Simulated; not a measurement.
# 2H-ScCl2 monolayer in a perpendicular field

What dipole does a perpendicular field induce in the 2H-ScCl2 monolayer, and does the gap follow? A positive field points along +c.

Calculated with an electronic-structure code; plane-wave DFT, PBE-D3(BJ), built-in PAW.

### 1. Set-up

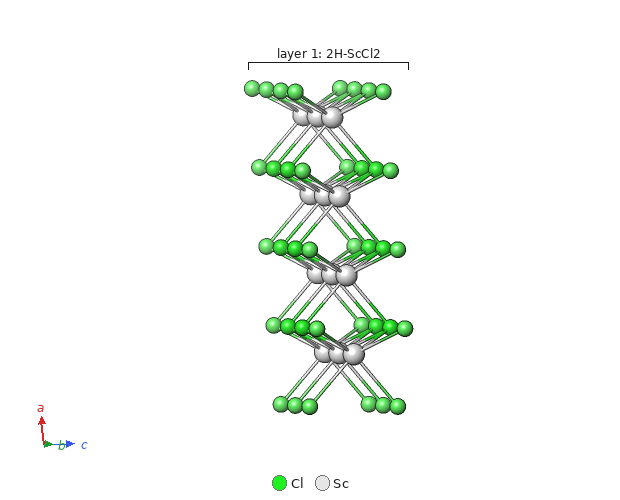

The starting structure, seen from the side, with the c axis across the page (chlorine green, scandium white). 3×2×1 cells are drawn. Some periodic images of atoms are drawn too.

The cell holds 3 atoms: 2 Cl and 1 Sc. Cell: a = 3.499 Å, b = 3.499 Å, c = 37.845 Å, α = 90.0°, β = 90.0°, γ = 120.0°. Vacuum lies along c.

### 2. Relaxing the slab

The starting cell is a guess, so the in-plane lattice and the atoms are relaxed first, with the slab cut off from its images along the normal.

input.yaml

```yaml
crystal:
  lattice:
    - [3.49932, 0.0, 0.0]
    - [-1.74966, 3.030500016, 0.0]
    - [0.0, 0.0, 37.8451578644]
  atoms:
    - { symbol: Cl, position: [0.3333333333, 0.6666666667, 0.4544835052] }
    - { symbol: Sc, position: [0.0, 0.0, 0.5], spin: 1.0 }
    - { symbol: Cl, position: [0.3333333333, 0.6666666667, 0.5455164948] }
  periodic: [true, true, false]
magnetization:
  spin_polarized: true
kpoints:
  mp_grid: { grid: [12, 12, 1] }
hamiltonian:
  xc: pbe
  dispersion: d3bj
scf:
  occupations: { method: fermi_dirac, width: 0.05 }
  convergence: { dr2_threshold: 1.0e-09 }
relax:
  f_tol: 0.004
  max_steps: 90
  cell: {}
output:
  write_potential: true
  write_density: true
  volumetric_format: npy
```

Run with:

```sh
$ dft run input.yaml --threads 2 --pin off --max-ram 3072MiB --backend cpu --events-out ev --progress --plain --runs-dir out
```

Numbers of over 12 decimals in the logs are rounded to 6 here.

Output:

```text
Warning: relax.cell: scf.convergence.dr2_threshold = 1e-9 eV is looser than the 1.65954656705e-10 eV advised for a relaxation that steers and ends on the stress (1e-10 eV for each atom of the cell: 3, times the square of relax.cell.stress_2d_tol = 0.05 N/m over 13.4 Å (the atoms' height at the walk's start and 5 Å past either face), 3.719e-2 GPa, over a crystal's default 0.05). What an SCF threshold leaves in a stress goes as its square root, and in the free energy as the threshold itself, and one threshold admits the most on a small cell: [figures from the program's tests cut] Set scf.convergence.dr2_threshold to 1.65954656705e-10 eV or tighter. [rest of the remark cut]
Engine: dft, x86_64-unknown-linux-gnu
Pseudopotentials: kind: paw
Pseudopotential: Cl, paw, valence charge 7, recommended cutoff 420 eV (normal), Cl.paw
Pseudopotential: Sc, paw, valence charge 11, recommended cutoff 420 eV (normal), Sc.paw
Functional definition: PBE
  parameter kappa = 0.804
  parameter beta = 0.066725
  exchange = pbe_x(kappa = kappa, mu = beta*pi^2/3)
  correlation = pbe_c(beta = beta)
Crystal: 3 atoms, lattice volume = 401.336 Å³
Basis set: ecut = 420 eV, 7801 PW (Γ), exchange–correlation on 48×48×512 points (8 copies of the dense FFT grid, shifted against one another)
Bands: 17, of which v1, the nominal top of the filled ones, is band 13 counted from 1 (12 counted from 0)
Symmetry: 12 space group operations
Space group: P-6m2 (ITA 187), of the structure as read, at distance tolerance 7.4e-5 Å
Magnetic group: BNS 187.209 (UNI 1439), of the structure as read, at distance tolerance 7.4e-5 Å
k-points: 19 of 144 (time reversal used)
Non-local potential: Cl, projectors of the file, l = 0: 2, l = 1: 2, l = 2: 2
Non-local potential: Sc, projectors of the file, l = 0: 3, l = 1: 2, l = 2: 3, l = 3: 1
PAW form: soft (Blöchl's): semilocal exchange-correlation on the pseudo side does not see the compensation charge
PAW one-centre angular grid: Cl, 110 points (default); XC on 64 Gauss nodes
PAW one-centre angular grid: Sc, 590 points (default); XC on 64 Gauss nodes
Initial density: superposition of atomic densities (neutral atoms: chi_scale 0, normalization atom)
Starting moments: Σ|m| = 1 μB on 1 of 3 sites
Initial wavefunctions: pseudopotential atomic-orbital guess
Functional: x = pbe(κ = 0.804, μ = 0.219515), c = pbe(β = 0.066725)
iter 1 solved again at ethr=2.92e-3 eV; its pass at ethr=3.10e-3 eV (dr2=7.30e-1 eV) is discarded
SCF iter   1: F=—  HF=-4301.098533 eV  |F-HF|=—  |Δ(HF+E_count)|=         —  Δρ=7.63e-3 (↑7.63e-3 ↓5.86e-3)  dr2=7.34e-1  dr2_m=6.54e-2  M=0.913 μB ∫|m|=0.937 μB  β_m=0.30  ethr=2.92e-3  ⟨swp⟩=1.0  Hψ=6217  notcnv=0
Mixer restart at iter 1: flushing history
preconditioner: auto → LDOS  [metal: Δε(μ)=0.036 eV  Ē_g=7.180 eV  σ=0.050 eV  W_gap=0.18  n_scr=20 (ndim 8)  ℏωp=6.7 eV  f_vac=0.803  D(μ)=1.16/eV (n_scr^D=8)]
spin=Collinear: LDOS preconditioning applied to the charge; magnetization (m = ρ↑ − ρ↓) channel mixes plain (no charge-response kernel on spin).
SCF iter   2: F=—  HF=-4301.006594 eV  |F-HF|=—  |Δ(HF+E_count)|=   9.19e-2  Δρ=4.96e-3 (↑4.96e-3 ↓3.53e-3)  dr2=2.03e-1  dr2_m=3.25e-2  M=0.951 μB ∫|m|=0.975 μB  β_m=0.44  ethr=2.92e-3  ⟨swp⟩=2.0  Hψ=1038  notcnv=0
SCF iter   3: F=—  HF=-4301.047482 eV  |F-HF|=—  |Δ(HF+E_count)|=         —  Δρ=1.88e-3 (↑1.88e-3 ↓1.53e-3)  dr2=1.79e-2  dr2_m=5.48e-3  M=0.981 μB ∫|m|=1.004 μB  β_m=0.44  ethr=8.11e-4  ⟨swp⟩=3.5  Hψ=1548  notcnv=0
SCF iter   4: F=—  HF=-4301.057479 eV  |F-HF|=—  |Δ(HF+E_count)|=   1.00e-2  Δρ=9.27e-4 (↑9.27e-4 ↓9.05e-4)  dr2=4.07e-3  dr2_m=1.60e-3  M=0.993 μB ∫|m|=1.019 μB  β_m=0.62  ethr=7.14e-5  ⟨swp⟩=2.5  Hψ=1413  notcnv=0
SCF iter   5: F=—  HF=-4301.063892 eV  |F-HF|=—  |Δ(HF+E_count)|=   6.41e-3  Δρ=2.42e-4 (↑2.42e-4 ↓1.67e-4)  dr2=6.87e-4  dr2_m=6.95e-5  M=0.997 μB ∫|m|=1.026 μB  β_m=0.60  ethr=1.63e-5  ⟨swp⟩=3.5  Hψ=1489  notcnv=0
SCF iter   6: F=—  HF=-4301.064157 eV  |F-HF|=—  |Δ(HF+E_count)|=   2.65e-4  Δρ=6.62e-5 (↑6.62e-5 ↓5.56e-5)  dr2=4.56e-5  dr2_m=3.37e-6  M=0.998 μB ∫|m|=1.028 μB  β_m=0.71  ethr=2.75e-6  ⟨swp⟩=2.8  Hψ=1113  notcnv=0
SCF iter   7: F=—  HF=-4301.064196 eV  |F-HF|=—  |Δ(HF+E_count)|=   3.88e-5  Δρ=2.37e-5 (↑2.37e-5 ↓1.67e-5)  dr2=4.90e-6  dr2_m=3.33e-7  M=0.998 μB ∫|m|=1.028 μB  β_m=0.65  ethr=1.83e-7  ⟨swp⟩=3.3  Hψ=1399  notcnv=0
SCF iter   8: F=—  HF=-4301.064196 eV  |F-HF|=—  |Δ(HF+E_count)|=   3.18e-7  Δρ=6.65e-6 (↑6.65e-6 ↓4.44e-6)  dr2=2.43e-7  dr2_m=3.83e-8  M=0.998 μB ∫|m|=1.028 μB  β_m=0.82  ethr=1.96e-8  ⟨swp⟩=3.5  Hψ=1387  notcnv=0
SCF iter   9: F=—  HF=-4301.064197 eV  |F-HF|=—  |Δ(HF+E_count)|=   6.32e-7  Δρ=1.01e-6 (↑9.39e-7 ↓1.01e-6)  dr2=4.42e-9  dr2_m=2.13e-9  M=0.998 μB ∫|m|=1.028 μB  β_m=0.84  ethr=9.72e-10  ⟨swp⟩=2.7  Hψ=1213  notcnv=0
SCF iter  10: F=—  HF=-4301.064197 eV  |F-HF|=—  |Δ(HF+E_count)|=   3.89e-8  Δρ=3.40e-7 (↑3.40e-7 ↓2.69e-7)  dr2=2.74e-10  dr2_m=2.52e-10  M=0.998 μB ∫|m|=1.028 μB  β_m=0.92  ethr=1.77e-11  ⟨swp⟩=3.7  Hψ=1523  notcnv=0
SCF iter  11: F=-4301.064197 eV  HF=-4301.064197 eV  |F-HF|=3.58e-10  |Δ(HF+E_count)|=   1.84e-9  Δρ=9.79e-8 (↑8.48e-8 ↓9.79e-8)  dr2=7.29e-11  dr2_m=1.75e-11  M=0.998 μB ∫|m|=1.028 μB  ethr=1.10e-12  ⟨swp⟩=6.9  Hψ=4294  notcnv=0
SCF 1 converged in 11 iterations: F = -4301.064197 eV  dr2 = 7.29e-11
  greatest PAW one-centre occupation: 0.998 electrons in one spin orbital (limit 2), on the Sc atom at site 1 (counted from 0), in its partial waves of l = 0
relax step   1: F+E_penalty+E_count = -4301.06419700 eV  Δ(F+E_penalty+E_count) = +0.000e0 eV  max|allowed force component| = 7.526e-1 eV/Å  Δτ_max = 0.0000 Å  P = -1.448 N/m  Ω = 401.336 Å³  fix = [c, alpha, beta]  reactions: c +0.000 N/m  (11 SCF iters, accepted)
Crystal: 3 atoms, lattice volume = 406.885 Å³
Basis set: ecut = 420 eV, 7909 PW (Γ), exchange–correlation on 48×48×512 points (8 copies of the dense FFT grid, shifted against one another)
Initial density: handed on by an earlier stage of this run
Starting moments: Σ|m| = 1 μB on 1 of 3 sites; this step starts from the density that it was given
Initial wavefunctions: those handed on with the density
iter 1 solved again at ethr=6.76e-4 eV; its pass at ethr=3.10e-3 eV (dr2=1.69e-1 eV) is discarded
SCF iter   1: F=—  HF=-4301.072746 eV  |F-HF|=—  |Δ(HF+E_count)|=         —  Δρ=2.52e-3 (↑2.24e-3 ↓2.52e-3)  dr2=1.84e-1  dr2_m=1.91e-3  M=0.908 μB ∫|m|=0.947 μB  β_m=0.30  ethr=6.76e-4  ⟨swp⟩=1.9  Hψ=5448  notcnv=0
[...]
SCF iter   8: F=—  HF=-4301.141014 eV  |F-HF|=—  |Δ(HF+E_count)|=   2.48e-8  Δρ=4.32e-7 (↑4.32e-7 ↓4.29e-7)  dr2=4.01e-9  dr2_m=2.37e-10  M=0.986 μB ∫|m|=1.019 μB  β_m=0.81  ethr=3.61e-11  ⟨swp⟩=3.1  Hψ=1391  notcnv=0
SCF iter   9: F=-4301.141014 eV  HF=-4301.141014 eV  |F-HF|=6.21e-10  |Δ(HF+E_count)|=   2.37e-9  Δρ=9.32e-8 (↑9.32e-8 ↓9.27e-8)  dr2=4.96e-11  dr2_m=1.72e-11  M=0.986 μB ∫|m|=1.019 μB  ethr=4.00e-12  ⟨swp⟩=8.3  Hψ=4684  notcnv=0
SCF 3 converged in 9 iterations: F = -4301.141014 eV  dr2 = 4.96e-11
relax step   3: F+E_penalty+E_count = -4301.14101381 eV  Δ(F+E_penalty+E_count) = -7.682e-2 eV  max|allowed force component| = 8.071e-2 eV/Å  Δτ_max = 0.0876 Å  P = -0.438 N/m  Ω = 400.121 Å³  energy of the carried Pulay correction = +1.307e-5 eV  fix = [c, alpha, beta]  reactions: c +0.000 N/m  (9 SCF iters, accepted)
[...]
relax step   4: F+E_penalty+E_count = -4301.14257927 eV  Δ(F+E_penalty+E_count) = -1.565e-3 eV  max|allowed force component| = 1.225e-2 eV/Å  Δτ_max = 0.0085 Å  P = -0.104 N/m  Ω = 397.994 Å³  energy of the carried Pulay correction = +3.604e-5 eV  fix = [c, alpha, beta]  reactions: c +0.000 N/m  (8 SCF iters, accepted)
[...]
relax step   5: F+E_penalty+E_count = -4301.14272531 eV  Δ(F+E_penalty+E_count) = -1.460e-4 eV  max|allowed force component| = 5.336e-3 eV/Å  Δτ_max = 0.0020 Å  P = -0.024 N/m  Ω = 397.044 Å³  energy of the carried Pulay correction = +4.635e-5 eV  fix = [c, alpha, beta]  reactions: c +0.000 N/m  (7 SCF iters, accepted)
[...]
relax step   6: F+E_penalty+E_count = -4301.14274097 eV  Δ(F+E_penalty+E_count) = -1.567e-5 eV  max|allowed force component| = 5.753e-5 eV/Å  Δτ_max = 0.0010 Å  P = -0.003 N/m  Ω = 396.738 Å³  energy of the carried Pulay correction = +4.967e-5 eV  fix = [c, alpha, beta]  reactions: c +0.000 N/m  (5 SCF iters, accepted)
Initial wavefunctions: pseudopotential atomic-orbital guess (no wavefunctions were taken with the density)
iter 1 solved again at ethr=1.54e-7 eV; its pass at ethr=3.10e-3 eV (dr2=3.84e-5 eV) is discarded
SCF iter   1: F=—  HF=-4301.142597 eV  |F-HF|=—  |Δ(HF+E_count)|=         —  Δρ=2.64e-6 (↑2.41e-6 ↓2.64e-6)  dr2=1.52e-8  dr2_m=6.87e-10  M=0.984 μB ∫|m|=1.017 μB  β_m=0.65  ethr=1.54e-7  ⟨swp⟩=6.0  Hψ=8146  notcnv=0
eigensolver tolerance schedule: the retry pair's looser diagonalisation over-reported the residual by 2517.91 of it (diagonalisation noise at 0.14 of the residual, at the tolerance the schedule requests for it); recorded, not acted on — ethr = c·dr2/N_el stays at c = 1.0e-1
preconditioner: auto → Resta (q_TF=auto, 1.721 Å⁻¹)  ε∞=1.6  [insulator: Δε(μ)=0.129 eV  Ē_g=9.765 eV  σ=0.050 eV  W_gap=0.52  n_scr=20 (ndim 8)  ℏωp=7.7 eV  f_vac=0.814  D(μ)=0.29/eV (n_scr^D=4)  ε∞_Penn≈1.6  vacuum switching on, ρ_ref=6.9e-3 e/Å³]
spin=Collinear: Resta preconditioning applied to the charge; magnetization (m = ρ↑ − ρ↓) channel mixes plain (no charge-response kernel on spin).
SCF iter   2: F=—  HF=-4301.142689 eV  |F-HF|=—  |Δ(HF+E_count)|=   9.14e-5  Δρ=8.98e-7 (↑8.61e-7 ↓8.98e-7)  dr2=4.11e-9  dr2_m=1.02e-10  M=0.984 μB ∫|m|=1.017 μB  β_m=0.54  ethr=6.10e-11  ⟨swp⟩=4.7  Hψ=2053  notcnv=0
SCF iter   3: F=—  HF=-4301.142689 eV  |F-HF|=—  |Δ(HF+E_count)|=   3.66e-9  Δρ=4.29e-7 (↑4.15e-7 ↓4.29e-7)  dr2=4.37e-10  dr2_m=2.83e-11  M=0.984 μB ∫|m|=1.017 μB  β_m=0.58  ethr=1.64e-11  ⟨swp⟩=3.1  Hψ=1279  notcnv=0
SCF iter   4: F=-4301.142689 eV  HF=-4301.142689 eV  |F-HF|=0.00e0  |Δ(HF+E_count)|=   1.50e-9  Δρ=8.49e-8 (↑8.49e-8 ↓8.15e-8)  dr2=1.66e-10  dr2_m=1.05e-12  M=0.984 μB ∫|m|=1.017 μB  ethr=1.75e-12  ⟨swp⟩=8.0  Hψ=4637  notcnv=0
SCF 7 converged in 4 iterations: F = -4301.142689 eV  dr2 = 1.66e-10
relax step   7: F+E_penalty+E_count = -4301.14268868 eV  Δ(F+E_penalty+E_count) = +5.229e-5 eV  max|allowed force component| = 8.004e-5 eV/Å  Δτ_max = 0.0000 Å  P = -0.003 N/m  Ω = 396.738 Å³  fix = [c, alpha, beta]  reactions: c +0.000 N/m  stress off target by 2.94e-3 N/m on what of the cell is left free  SCF on the basis re-selected at this cell (its energy is not comparable with the rows above)  (4 SCF iters)
basis re-selected at this cell: Δ(F+E_penalty+E_count) = +5.229e-5 eV, ΔP = +0.000 N/m vs the last step (what re-selecting the basis moved, of the pressure what is left beyond the Pulay correction that the steps carried, after the strain that the cell walked since its last selection, with what the two solves' SCF thresholds leave and, on support functions, any second-order correction that the steps lacked; it is no m [...]
WARN: The output density's exchange-correlation potential varies sharply where the density is thin. Do not read a vacuum level from v_tot or v_xc, or from such a field of the output density. On a cell that repeats whose density bears no net charge and no dipole along the vacuum's axis use v_es (v_loc + v_h of the components); under efield.dipole_correction with no amplitude use v_es + v_field, which holds any externa [...]
SCF converged after 4 iterations
Magnetization: 0.9835 μB (12.9918 up, 12.0082 down)
Absolute magnetization: 1.0157 μB (∫|ρ↑−ρ↓|, with the PAW one-centre terms)
Spin contamination: 0.0028 ħ² per cell (⟨S²⟩ above its minimum at these occupations)
Per-site moments (μB) at R_I (Å): [(0.014915, 1.066950), (0.509203, 1.066950), (0.014915, 1.066950)]
Free energy (F): -4301.142689 eV
Harris-Foulkes:  -4301.142689 eV  (|F-HF|=0.00e0)
Internal energy: -4301.139821 eV  (E = F + TS)
E sigma→0 (E₀):  -4301.141255 eV
Entropy (-TS):   -0.002867 eV (-0.956 meV/atom)
Fermi energy:    -4.115476 eV
--- Per-component energies (eV) ---
  E_band       = -511.627134
  E_kinetic    = 586.592801
  E_local      = -44125.029636  (includes V_loc(G=0)·N_el)
  E_nonlocal   = 139.655089
  E_hartree    = 21686.326080
  E_xc         = -320.276886
  E_vxc        = -375.512104  (∫ρ·V_xc dr)
  E_paw        = -2274.201302  (= ΣΔE_a)
  E_vpaw       = -109.984684  (= ΣTr[D̂ρ^β])
  E_aug_tail   = 0.000192  (compensation charges beyond the density's cutoff)
  E_ewald      = 20006.402377
  E_disp       = -0.608537  (pairwise vdW)
  E_smearing   = -0.002867  (= −TS)
  E_closure    = -0.000000  (closes the sum)
  Σ components = -4301.142689   (vs F -4301.142689, Δ=0.00e0)
--- Forces (eV/Å), atoms counted from 1 ---
  atom   1  Cl     0.00000000    -0.00000000    -0.00008004
  atom   2  Sc    -0.00000000    -0.00000000     0.00000000
  atom   3  Cl     0.00000000    -0.00000000     0.00008004
  max |Σ_I F_I| component: 7.40e-17 eV/Å
--- 2D stress c σ (N/m, compression-positive) ---
       -0.002945       0.000000       0.000000
        0.000000      -0.002945       0.000000
        0.000000       0.000000       0.000000
  P = ½ c Tr σ = -0.0029 N/m
--- Band table (eV; the first three rows and the last of 38) ---
  k-point 0 ↑: bands = [... 9 lower, -8.6170, -8.2707, -8.2707, -4.1437, -3.0963, -3.0963, -2.5009, -2.5009]
  k-point 1 ↑: bands = [... 9 lower, -8.6226, -8.4140, -8.3361, -4.2146, -3.0961, -3.0569, -2.5283, -2.4265]
  k-point 2 ↑: bands = [... 9 lower, -8.6636, -8.6405, -8.5050, -4.4295, -3.0227, -2.9314, -2.5154, -2.2399]
  k-point 18 ↓: bands = [... 9 lower, -9.9678, -9.6109, -8.7211, -3.2253, -1.9792, -1.6746, -1.2901, -1.2097]
  the weakly bound empty levels are not read free of the cell's end (no_gap_told)
--- Relaxed structure (6 steps of the walk, 5 accepted, 1 SCFs on fresh bases) ---
  F+E_penalty+E_count = -4301.14268868 eV   max|allowed force component| = 8.004e-5 eV/Å   (the final SCF, on the basis selected at the relaxed cell)
  cell:  # Å, volume = 396.7383 Å³
    - [3.479218, 0, 0.0]
    - [-1.739609, 3.013091, 0.0]
    - [0.0, 0.0, 37.8451578644]
  atoms:
    - { symbol: Cl, position: [0.333333, 0.666667, 0.456943] }
    - { symbol: Sc, position: [0, -2.8783559898885975e-17, 0.500000] }
    - { symbol: Cl, position: [0.333333, 0.666667, 0.543057] }
```

It took 43 s on 2 threads of Intel Xeon 6975P-C (Granite Rapids), shared host; peak memory 0.81 GiB.

Step by step:

```csv
step,energy less that of the first step (eV),largest force component (eV/Å),volume (Å³)
1,0.0000,0.7526,401.34
2,0.0045,0.8505,406.88
3,-0.0768,0.0807,400.12
4,-0.0784,0.0122,397.99
5,-0.0785,0.0053,397.04
6,-0.0785,0.0001,396.74
7*,-0.0785,0.0001,396.74
```

Relaxation steps marked * repeat the geometry before them on a plane-wave basis chosen anew for their cell, so energy and pressure can jump there. Relaxation step 2 was tried and not accepted.

Forces are held to the 12 operations that the run works with; a distortion that breaks them can't arise in this run.

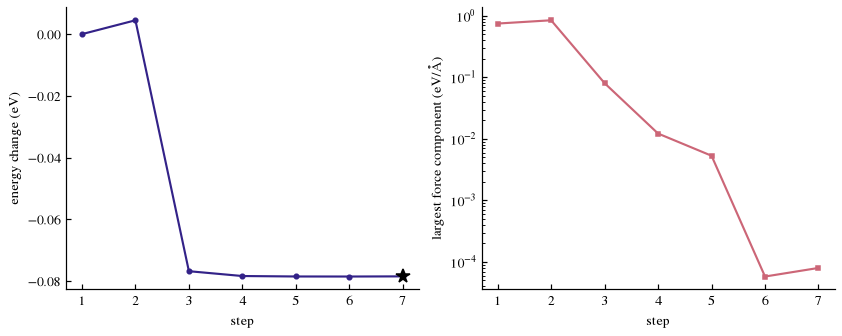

Energy and largest force along the relaxation. Stars mark steps on a basis chosen anew.

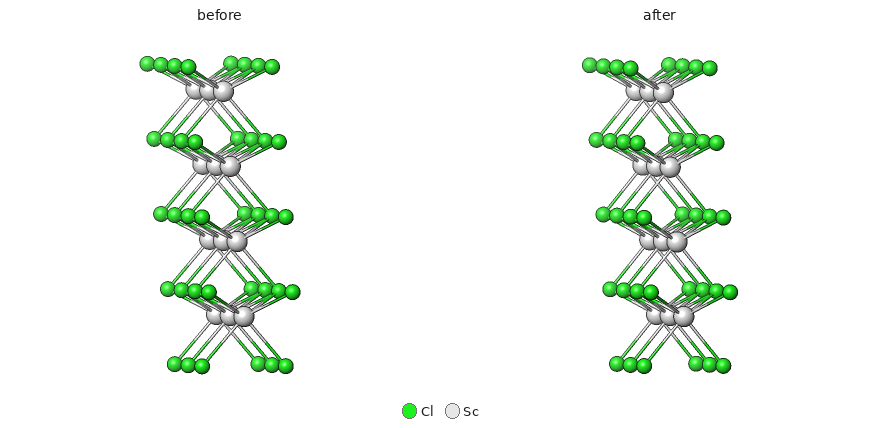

The structure before and after the relaxation, drawn at the same scale.

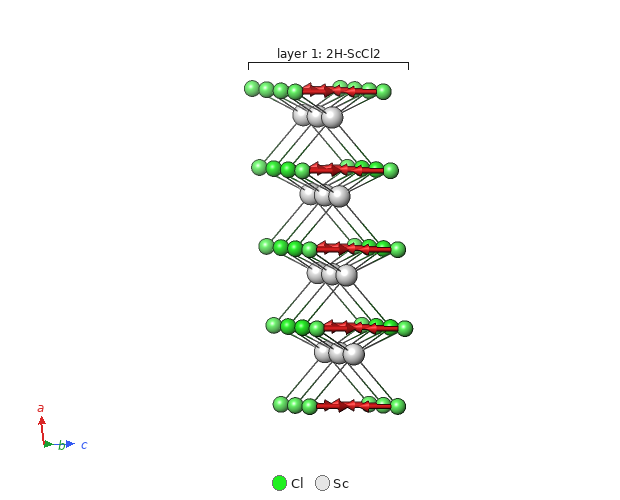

Displacements in the relaxation, exaggerated, measured against the changing cell; the longest in the cell stands for 0.09 Å. 3×2×1 cells are drawn. Some periodic images of atoms are drawn too.

```csv
cell as run,before,after,change
a (Å),3.499,3.479,-0.6 %
b (Å),3.499,3.479,-0.6 %
```

The atoms that moved most (Å, along periodic axes as changes of fractional coordinates times the final cell, across vacuum about the mean position):

```csv
atom,dx,dy,dz,length
Cl1,0.000,0.000,0.093,0.093
Cl3,0.000,0.000,-0.093,0.093
```

The relaxed structure:

```xyz
3
Lattice="3.4792 0.0000 0.0000 -1.7396 3.0131 0.0000 0.0000 0.0000 37.8452" Properties=species:S:1:pos:R:3
Cl    0.0000    2.0087   17.2931
Sc    0.0000    0.0000   18.9226
Cl    0.0000    2.0087   20.5521
```

This step gave:

```yaml
energy_at_zero_smearing: -4301.1413 eV
total_moment: 0.9835 μB
site_moments: 0.01491, 0.5092, 0.01491 μB
```

Site moment by atom:

```csv
atom,site moment (μB)
Cl1,0.015
Sc2,0.509
Cl3,0.015
```

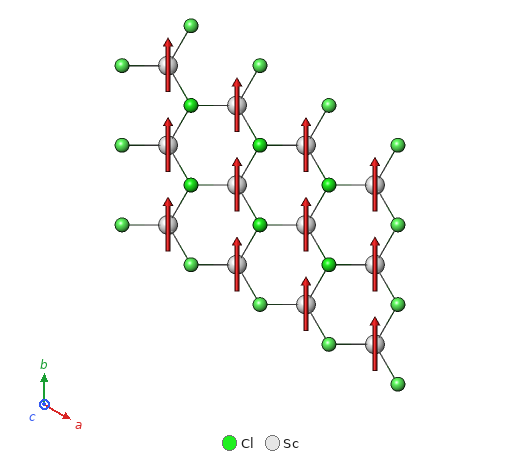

Site moment as arrows, the longest 0.509 μB. Up and down stand for the sign. Arrows give size and sign along the axis of quantisation, drawn up and down the page. 3×2×1 cells are drawn. Some periodic images of atoms are drawn too.

The lattice constant a goes from 3.499 to 3.479 Å.

(Continued in part 2 of 3.)

[Logs are printed without paths, hosts, clocks, repeated set-up lines and the standing remarks that a program may print on its own settings, such as how far it seeks lower states.]

[Hosts, paths, dates, database ids (printed as entryN), source tags and the programs' standing remarks are cut or masked in the printed files.]

[Maps of the electrostatic potential energy from the program leave out the sawtooth potential of an applied field or a dipole correction, so their vacuum need not be flat; planar profiles and work functions include it.]
